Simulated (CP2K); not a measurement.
# Bond angles in 80SiO₂–20Na₂O (mol %) glass

An 80SiO₂–20Na₂O (mol %) glass at 2.46 g/cm³. The cell comes from a melt at 4000 K, run with the pair potential of Pedone and co-workers (2006) and cooled to 300 K at 800 K/ps. After that cell and atoms were relaxed with PBE in CP2K, which took the density from 2.38 to 2.46 g/cm³.

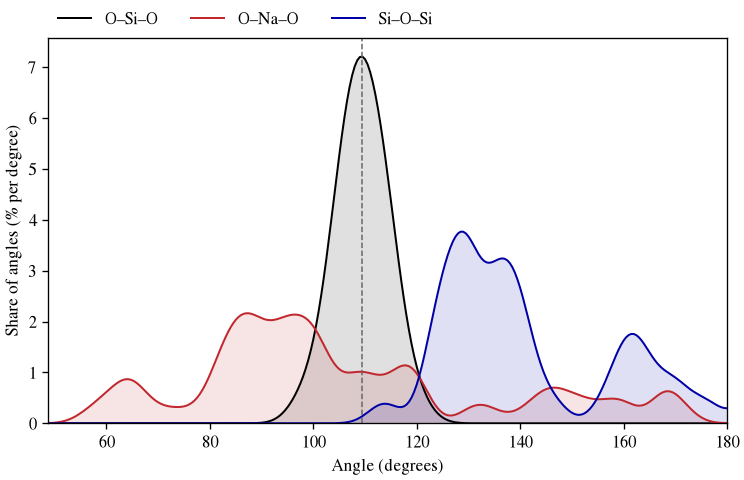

The O–Si–O angles average 109.4° with a standard deviation of 4.6°; every Si atom has four neighbours, and a regular tetrahedron has 109.5° (dashed). The O–Na–O angles average 105.6° with a standard deviation of 28.8°; 4 of the 10 Na atoms have four neighbours, 4 five and 2 six, counted to 3.0 Å. The Si–O–Si angles average 140.3° with a standard deviation of 15.8°. The curves are smoothed by 3°.

Values given without a source come from calculations.

The run (CP2K, relaxation, PBE, Na2Si4O9, 75 atoms, k-mesh 1×1×1, basis DZVP-MOLOPT-SR-GTH) took 42 min on 8 MPI ranks of Intel Xeon at 2.70GHz, shared host.
